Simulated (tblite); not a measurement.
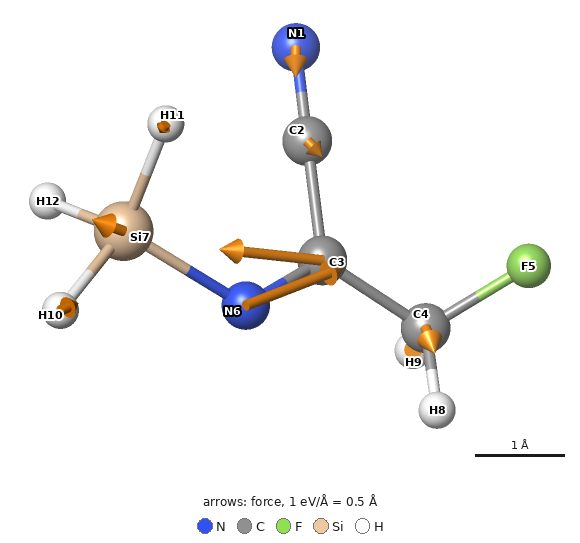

Starting geometry of C3H5FN2Si with the computed forces as orange arrows. A ball-and-stick model, seen at a tilt.

All numbers below come from GFN2-xTB geometry optimisation, gas phase in tblite. 

### Is this structure relaxed? If not, where do the atoms go?

It isn't relaxed: the largest force vector, on N6, is 3.07 eV/Å. The final displacements have little in common with the starting forces (cosine between the two patterns 0.08). Over 150 geometry steps the energy falls by 0.261 eV. N1 moves most after the best rigid fit: 1.36 Å. By element the largest moves are N 1.36 Å, F 1.16 Å, H 1.01 Å, C 0.78 Å, Si 0.27 Å. Among the contacts that change: C3–N6 1.306 → 1.255 Å, C2–C3 1.464 → 1.433 Å, Si7–H10 1.486 → 1.460 Å, C3–C4 1.489 → 1.511 Å. Among the angles between lasting bonds that change: C3–N6–Si7 124.4° → 135.2°, N6–Si7–H11 107.9° → 117.0°, N6–Si7–H10 108.4° → 101.1°. Among other motions, groups turn about C3–C4 by about 75°, N6–Si7 by about 60°.

Time and hardware: the GFN2-xTB geometry optimisation behind this (12 atoms in its input) took 0.67 s on one thread of Arm Neoverse V2, with a peak memory of 0.18 GiB. The host was shared with other jobs, which can slow a run.
